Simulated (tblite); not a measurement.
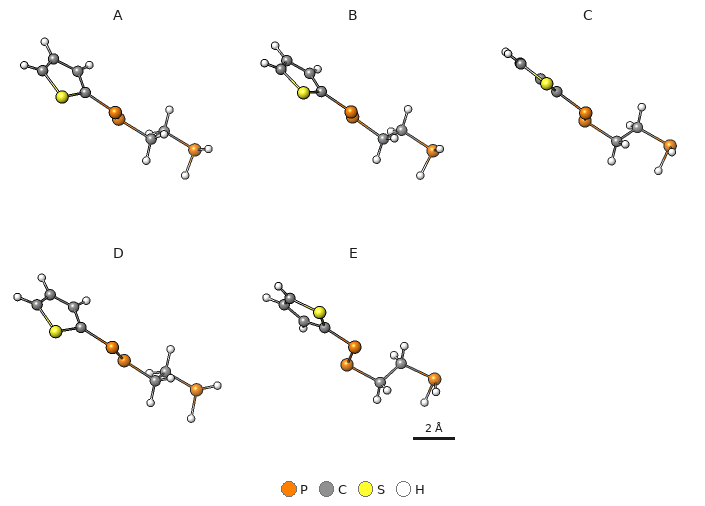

5 geometries from one relaxation of C6H9P3S, in shuffled order. A ball-and-stick model, seen from a free direction.

All numbers below come from GFN2-xTB geometry optimisation, gas phase (tblite 0.8.0). 

Question: Order the frames from highest to lowest energy.

Answer: D, A, B, C, E. They are steps 0, 25, 97, 126, 173, at +53.4 kcal/mol, +2.72 kcal/mol, +0.88 kcal/mol, +0.47 kcal/mol relative to the last. The largest moves after the best rigid fit, 1.73 Å, are those of S and H atoms. By element the largest moves are H 1.73 Å, S 1.72 Å, C 0.94 Å, P 0.85 Å. Some distances before and after: C–P 1.856 → 1.791 Å, H–P 1.460 → 1.395 Å, C–C 1.342 → 1.404 Å, P–P 1.978 → 2.038 Å. Among the angles between lasting bonds that change: C–P–P 125.4° → 97.5°, P–P–C 121.0° → 100.8°, H–P–H 110.7° → 91.8°. Among other motions, torsion angles change about C–P by about 60°, C–P by about 35°. After 173 geometry steps the energy has fallen by 53.4 kcal/mol.

The GFN2-xTB geometry optimisation behind this (19 atoms in its input) needed 1.9 s (wall time) on one thread of Arm Neoverse V2, with a peak memory of 0.18 GiB. The host was shared with other jobs.
